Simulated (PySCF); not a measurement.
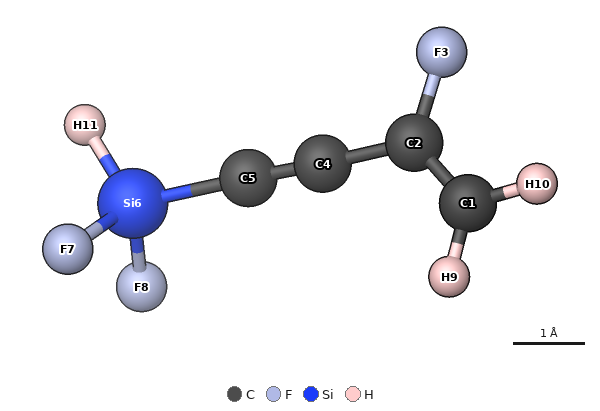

Fig. 1: The starting structure (ball-and-stick view, seen at a tilt; atoms are numbered from 1 in the order of the input).

C$_{4}$H$_{3}$F$_{3}$Si: geometry relaxation

System: C$_{4}$H$_{3}$F$_{3}$Si, SMILES C=C(F)C#C[SiH](F)F.
Method: PBE0-D3(BJ)/def2-SVP geometry optimisation, gas phase (PySCF 2.14.0).

### Input
```
{"job": {"xc": "PBE0", "basis": "def2-SVP", "d3": "d3bj", "grid": 1, "shake": 0.01, "kind": "geom"}, "charge": 0, "multiplicity": 1}
C     -1.634760     0.877490     2.073250
C     -1.332300    -0.192900     1.387580
F     -1.970090    -1.364900     1.629040
C     -0.306940    -0.254140     0.375350
C      0.495300    -0.345510    -0.498240
Si     1.774690    -0.441290    -1.806240
F      3.172630     0.080610    -1.212210
F      1.462350     0.642000    -2.933080
H     -1.163080     1.841160     1.893130
H     -2.421580     0.871120     2.835020
H      1.961890    -1.739480    -2.404460
```

The first line tells a small driver script what to run in PySCF; the rest is the geometry in Å.

Hardware: 1 CPU thread, shared host.

Launched with:
```bash
OMP_NUM_THREADS=1 python <driver script> task.json out
```

### Output
```
step   0  E = -742.26029886  max force = 0.056949
step   1  E = -742.26522750  max force = 0.007965
step   2  E = -742.26577839  max force = 0.002160
step   3  E = -742.26582411  max force = 0.003514
step   4  E = -742.26594953  max force = 0.001277
step   5  E = -742.26597843  max force = 0.000660
step   6  E = -742.26600360  max force = 0.001335
step   7  E = -742.26602190  max force = 0.001445
step   8  E = -742.26603263  max force = 0.001106
step   9  E = -742.26604292  max force = 0.001338
step  10  E = -742.26605848  max force = 0.001075
step  11  E = -742.26606761  max force = 0.000636
step  12  E = -742.26606979  max force = 0.000387
optimisation converged
```

### Trajectory as extended XYZ (Å, eV, eV/Å), 13 frames, from step=0 to step=12
```
11
Properties=species:S:1:pos:R:3:forces:R:3 step=0 energy=-20197.93152
C    -1.6348    0.8775    2.0732   -0.7867   1.6673   1.0880
C    -1.3323   -0.1929    1.3876    0.5115  -1.8874  -0.8268
F    -1.9701   -1.3649    1.6290    0.5172   0.7132  -0.3133
C    -0.3069   -0.2541    0.3754   -2.9285  -0.0583   2.6825
C     0.4953   -0.3455   -0.4982    2.6369  -0.2779  -2.7127
Si    1.7747   -0.4413   -1.8062   -0.0150   0.6409   0.7555
F     3.1726    0.0806   -1.2122    0.2241  -0.1729   0.3293
F     1.4624    0.6420   -2.9331   -0.4188   0.2895  -0.5621
H    -1.1631    1.8412    1.8931    0.2339  -0.0560  -0.1444
H    -2.4216    0.8711    2.8350    0.0619  -0.2179  -0.0924
H     1.9619   -1.7395   -2.4045   -0.0364  -0.6407  -0.2035
11
Properties=species:S:1:pos:R:3:forces:R:3 step=1 energy=-20198.06563
C    -1.5858    0.9116    2.1167    0.1690  -0.1953  -0.2724
C    -1.2828   -0.1908    1.4192   -0.1208   0.3631   0.2520
F    -1.7886   -1.3687    1.7636   -0.1428  -0.2752   0.0250
C    -0.3974   -0.2424    0.3089    0.4096  -0.0776  -0.2471
C     0.4209   -0.3164   -0.5969   -0.2221   0.1393   0.1701
Si    1.7214   -0.4071   -1.8592   -0.1011  -0.1624   0.0797
F     3.1110    0.0022   -1.1524   -0.0674   0.1187  -0.1890
F     1.3846    0.6362   -3.0404    0.1683  -0.0035   0.1301
H    -1.1489    1.8666    1.8350   -0.0082   0.0822  -0.0173
H    -2.2549    0.8474    2.9710   -0.1003   0.0022   0.1169
H     1.8605   -1.7573   -2.4309    0.0158   0.0085  -0.0479
11
Properties=species:S:1:pos:R:3:forces:R:3 step=2 energy=-20198.08062
C    -1.5890    0.9082    2.1123   -0.0696  -0.1111   0.0206
C    -1.2838   -0.2018    1.4338    0.0255   0.0766  -0.0819
F    -1.8086   -1.3844    1.7559   -0.0291   0.0542   0.0437
C    -0.3766   -0.2537    0.3344    0.1005  -0.0832   0.0230
C     0.4378   -0.3198   -0.5724   -0.0040   0.0571  -0.0113
Si    1.7218   -0.4107   -1.8534   -0.0562  -0.0534   0.0273
F     3.1251    0.0197   -1.1929    0.0017   0.0310  -0.0313
F     1.3857    0.6520   -3.0136    0.0396   0.0316   0.0061
H    -1.1521    1.8652    1.8287    0.0130  -0.0246  -0.0063
H    -2.2808    0.8561    2.9551   -0.0072   0.0205  -0.0031
H     1.8604   -1.7496   -2.4532   -0.0143   0.0013   0.0133
11
Properties=species:S:1:pos:R:3:forces:R:3 step=3 energy=-20198.08187
C    -1.6078    0.8977    2.1106    0.0426   0.1794  -0.0397
C    -1.2806   -0.2047    1.4345   -0.0787  -0.0970   0.0412
F    -1.8315   -1.3761    1.7592    0.0819  -0.0555  -0.1193
C    -0.3475   -0.2612    0.3540   -0.1329  -0.0740   0.1807
C     0.4656   -0.3187   -0.5531    0.0682   0.0225  -0.0537
Si    1.7303   -0.4089   -1.8515    0.0118   0.0219  -0.0269
F     3.1458    0.0314   -1.2269    0.0360  -0.0240   0.0504
F     1.3908    0.6655   -2.9990   -0.0348   0.0240  -0.0413
H    -1.1553    1.8499    1.8342   -0.0225   0.0165   0.0461
H    -2.3270    0.8514    2.9326    0.0477  -0.0097  -0.0625
H     1.8572   -1.7449   -2.4600   -0.0193  -0.0042   0.0249
11
Properties=species:S:1:pos:R:3:forces:R:3 step=4 energy=-20198.08528
C    -1.6124    0.8974    2.1000   -0.0270   0.0454   0.0207
C    -1.2844   -0.2110    1.4330    0.0190  -0.0656  -0.0231
F    -1.8303   -1.3886    1.7411    0.0011   0.0346  -0.0156
C    -0.3409   -0.2669    0.3642   -0.0448  -0.0365   0.0452
C     0.4743   -0.3172   -0.5416    0.0395   0.0306  -0.0140
Si    1.7335   -0.4029   -1.8444    0.0159   0.0228  -0.0220
F     3.1526    0.0338   -1.2240    0.0211  -0.0233   0.0328
F     1.3895    0.6731   -2.9901   -0.0201   0.0027  -0.0196
H    -1.1530    1.8490    1.8340   -0.0062  -0.0038   0.0018
H    -2.3409    0.8554    2.9119    0.0064  -0.0041  -0.0097
H     1.8520   -1.7409   -2.4494   -0.0050  -0.0027   0.0036
11
Properties=species:S:1:pos:R:3:forces:R:3 step=5 energy=-20198.08607
C    -1.6229    0.8952    2.0928   -0.0200  -0.0001   0.0105
C    -1.2865   -0.2138    1.4296    0.0084  -0.0062  -0.0176
F    -1.8365   -1.3911    1.7290   -0.0054   0.0174   0.0075
C    -0.3338   -0.2685    0.3697   -0.0081  -0.0197  -0.0141
C     0.4855   -0.3127   -0.5335    0.0172   0.0340   0.0152
Si    1.7429   -0.3979   -1.8386    0.0059   0.0050  -0.0086
F     3.1651    0.0297   -1.2180    0.0001  -0.0137   0.0101
F     1.3974    0.6782   -2.9845    0.0005  -0.0052   0.0055
H    -1.1651    1.8491    1.8333    0.0087  -0.0099  -0.0056
H    -2.3589    0.8503    2.8972   -0.0101  -0.0033   0.0016
H     1.8529   -1.7373   -2.4423    0.0027   0.0017  -0.0046
11
Properties=species:S:1:pos:R:3:forces:R:3 step=6 energy=-20198.08675
C    -1.6490    0.8893    2.0756    0.0032  -0.0373  -0.0108
C    -1.2954   -0.2194    1.4197   -0.0005   0.0303   0.0087
F    -1.8509   -1.3972    1.7041   -0.0171  -0.0015   0.0186
C    -0.3213   -0.2705    0.3798    0.0133   0.0083  -0.0686
C     0.5083   -0.3021   -0.5149    0.0009   0.0198   0.0353
Si    1.7639   -0.3892   -1.8222   -0.0051  -0.0148   0.0066
F     3.1909    0.0238   -1.2020   -0.0141  -0.0028  -0.0085
F     1.4200    0.6893   -2.9668    0.0192  -0.0065   0.0250
H    -1.1834    1.8422    1.8267    0.0027   0.0005  -0.0013
H    -2.4042    0.8442    2.8617   -0.0112  -0.0017   0.0044
H     1.8612   -1.7292   -2.4270    0.0087   0.0055  -0.0093
11
Properties=species:S:1:pos:R:3:forces:R:3 step=7 energy=-20198.08725
C    -1.6825    0.8835    2.0525    0.0111  -0.0407  -0.0130
C    -1.3087   -0.2229    1.4033   -0.0053   0.0631   0.0217
F    -1.8693   -1.4010    1.6745   -0.0082  -0.0255   0.0080
C    -0.3120   -0.2688    0.3846    0.0075   0.0253  -0.0743
C     0.5326   -0.2887   -0.4964   -0.0101  -0.0081   0.0359
Si    1.7926   -0.3830   -1.7993   -0.0110  -0.0233   0.0162
F     3.2217    0.0125   -1.1729   -0.0116   0.0062  -0.0160
F     1.4601    0.7003   -2.9425    0.0271   0.0007   0.0280
H    -1.2168    1.8403    1.8195    0.0085  -0.0038  -0.0087
H    -2.4566    0.8310    2.8194   -0.0154   0.0009   0.0091
H     1.8789   -1.7221   -2.4079    0.0076   0.0051  -0.0070
11
Properties=species:S:1:pos:R:3:forces:R:3 step=8 energy=-20198.08754
C    -1.7406    0.8751    2.0095    0.0270  -0.0385  -0.0265
C    -1.3363   -0.2271    1.3718   -0.0198   0.0542   0.0253
F    -1.8983   -1.4091    1.6221   -0.0020  -0.0390   0.0068
C    -0.3068   -0.2636    0.3857    0.0069   0.0520  -0.0569
C     0.5659   -0.2680   -0.4677   -0.0186  -0.0543   0.0159
Si    1.8424   -0.3754   -1.7537   -0.0146  -0.0220   0.0246
F     3.2702   -0.0092   -1.1076   -0.0002   0.0160  -0.0193
F     1.5398    0.7195   -2.8936    0.0261   0.0118   0.0219
H    -1.2720    1.8335    1.7897   -0.0017   0.0111   0.0084
H    -2.5401    0.8167    2.7499   -0.0049   0.0063  -0.0001
H     1.9157   -1.7111   -2.3715    0.0019   0.0022  -0.0001
11
Properties=species:S:1:pos:R:3:forces:R:3 step=9 energy=-20198.08782
C    -1.7717    0.8735    1.9833    0.0095  -0.0123  -0.0101
C    -1.3544   -0.2264    1.3507   -0.0038   0.0296   0.0141
F    -1.9134   -1.4111    1.5969    0.0048  -0.0264  -0.0079
C    -0.3113   -0.2595    0.3783   -0.0064   0.0495  -0.0096
C     0.5780   -0.2624   -0.4575   -0.0141  -0.0688  -0.0044
Si    1.8710   -0.3757   -1.7260   -0.0044  -0.0044   0.0168
F     3.2941   -0.0225   -1.0630    0.0071   0.0120  -0.0089
F     1.5922    0.7285   -2.8625    0.0108   0.0141   0.0064
H    -1.3064    1.8356    1.7726    0.0001   0.0017  -0.0021
H    -2.5809    0.8095    2.7128   -0.0009   0.0058   0.0012
H     1.9429   -1.7083   -2.3507   -0.0026  -0.0008   0.0044
11
Properties=species:S:1:pos:R:3:forces:R:3 step=10 energy=-20198.08825
C    -1.7822    0.8758    1.9711   -0.0036   0.0113  -0.0001
C    -1.3649   -0.2248    1.3408    0.0012  -0.0198  -0.0066
F    -1.9198   -1.4114    1.5904    0.0047   0.0022  -0.0055
C    -0.3216   -0.2593    0.3685   -0.0036   0.0345   0.0256
C     0.5751   -0.2701   -0.4589   -0.0055  -0.0553  -0.0146
Si    1.8824   -0.3793   -1.7123    0.0075   0.0148   0.0020
F     3.2993   -0.0266   -1.0357    0.0061   0.0018   0.0041
F     1.6172    0.7332   -2.8438   -0.0039   0.0082  -0.0079
H    -1.3177    1.8372    1.7547   -0.0034   0.0018   0.0024
H    -2.5894    0.8148    2.7033    0.0036   0.0026  -0.0037
H     1.9616   -1.7084   -2.3434   -0.0031  -0.0020   0.0043
11
Properties=species:S:1:pos:R:3:forces:R:3 step=11 energy=-20198.08849
C    -1.7811    0.8786    1.9680   -0.0100   0.0149   0.0057
C    -1.3675   -0.2242    1.3394    0.0039  -0.0262  -0.0093
F    -1.9223   -1.4100    1.5936    0.0015   0.0127  -0.0047
C    -0.3263   -0.2629    0.3651    0.0017   0.0197   0.0294
C     0.5707   -0.2816   -0.4618    0.0002  -0.0327  -0.0133
Si    1.8835   -0.3817   -1.7101    0.0084   0.0186  -0.0051
F     3.2966   -0.0241   -1.0281    0.0011  -0.0026   0.0078
F     1.6183    0.7350   -2.8379   -0.0063  -0.0003  -0.0077
H    -1.3161    1.8392    1.7486   -0.0018  -0.0025  -0.0021
H    -2.5860    0.8212    2.7029    0.0018  -0.0008  -0.0025
H     1.9702   -1.7084   -2.3450   -0.0005  -0.0008   0.0016
11
Properties=species:S:1:pos:R:3:forces:R:3 step=12 energy=-20198.08855
C    -1.7893    0.8804    1.9559   -0.0069   0.0081   0.0040
C    -1.3738   -0.2255    1.3336   -0.0003  -0.0199  -0.0071
F    -1.9321   -1.4096    1.5877   -0.0015   0.0135   0.0005
C    -0.3274   -0.2688    0.3654    0.0104   0.0079   0.0167
C     0.5733   -0.2942   -0.4574    0.0007  -0.0092  -0.0057
Si    1.8926   -0.3818   -1.6998    0.0047   0.0139  -0.0072
F     3.3014   -0.0225   -1.0096   -0.0032  -0.0027   0.0069
F     1.6279    0.7409   -2.8218   -0.0052  -0.0075  -0.0036
H    -1.3211    1.8391    1.7355   -0.0007  -0.0017  -0.0018
H    -2.5982    0.8277    2.6865   -0.0012  -0.0029  -0.0015
H     1.9867   -1.7047   -2.3415    0.0030   0.0006  -0.0010
```

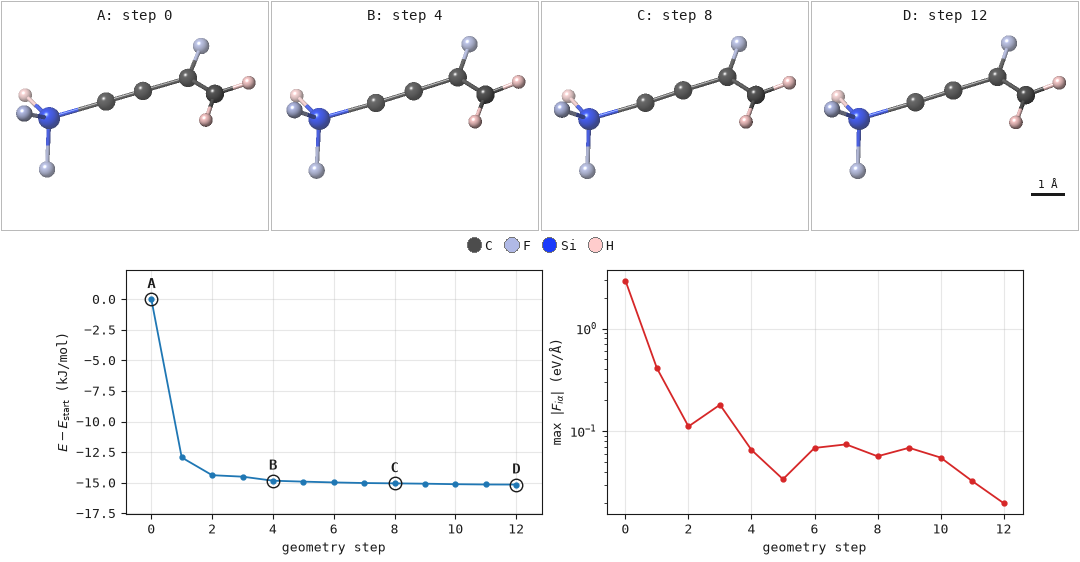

Fig. 2: Frames of the relaxation (ball-and-stick view, seen at a tilt) above the curves, on which the letters mark them (steps are counted from 0).

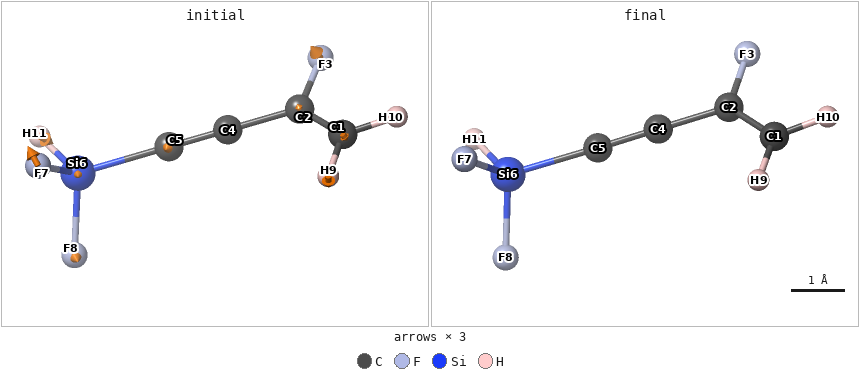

Fig. 3: Before (left) and after (right) the relaxation, at one scale (ball-and-stick view, seen at a tilt). The orange arrows give the displacements, magnified 3 times. The largest move after the best rigid fit is that of F7, 0.15 Å. Largest moves by element: F 0.15 Å, H 0.13 Å, C 0.06 Å, Si 0.04 Å. Among the contacts that change: Si6–H11 1.442 → 1.473 Å, C4–C5 1.190 → 1.220 Å, C1–C2 1.307 → 1.335 Å, C2–F3 1.356 → 1.334 Å. Among the angles that change: F7–Si6–F8 102.2° → 106.7°, H9–C1–H10 115.6° → 119.8°, C5–Si6–H11 115.7° → 112.8°. The energy falls by 15.2 kJ/mol in 12 geometry steps. Largest force component: 2.9 eV/Å at the start, 0.02 eV/Å at the end. (Atoms are counted from 1 in the order of the input.)

### Key numbers

```csv
quantity,value
outcome,converged
total energy,−742.266070 hartree
dipole moment,1.61 D
point group,C1
wall time,2.3 min
peak memory,0.55 GiB
```

Hardware used: one thread of Arm Neoverse N1. The machine was shared with other jobs.
